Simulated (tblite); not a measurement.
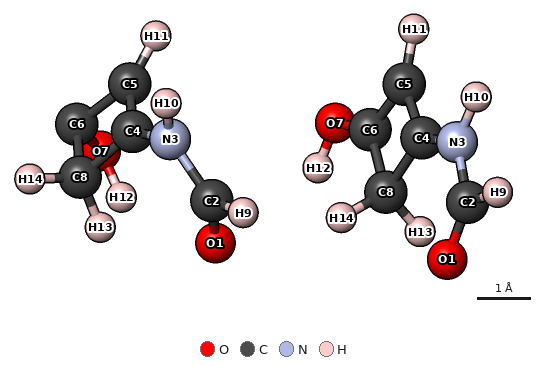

Two geometries of C5H6NO2 (multiplicity 2), drawn at one scale. One is the start of a relaxation, the other its converged end. The picture is a ball-and-stick view, seen from a free direction.

These are results of tblite, GFN2-xTB geometry optimisation, gas phase, not measurements. 

Which geometry has the lower energy?

Answer. The right one is the relaxed one. The energy falls by 173.9 kJ/mol in 95 geometry steps. The largest move after the best rigid fit is that of H12, 1.65 Å. By element the largest moves are H 1.65 Å, O 1.41 Å, C 0.75 Å, N 0.30 Å. Among the contacts that change: C5–C6 1.485 → 1.380 Å, N3–C4 1.456 → 1.359 Å, C4–C5 1.330 → 1.403 Å, C6–O7 1.415 → 1.344 Å. Bond angles that change, for instance: C5–C6–O7 114.3° → 134.7°, O7–C6–C8 112.7° → 132.5°, C2–N3–C4 114.0° → 125.0°. Among other motions, torsion angles change about N3–C4 by about 60°.

Time and hardware: the GFN2-xTB geometry optimisation behind this (14 atoms in its input) needed 0.44 s on one thread of Arm Neoverse V2, with a peak memory of 0.18 GiB. The host was shared with other jobs, which can slow a run.
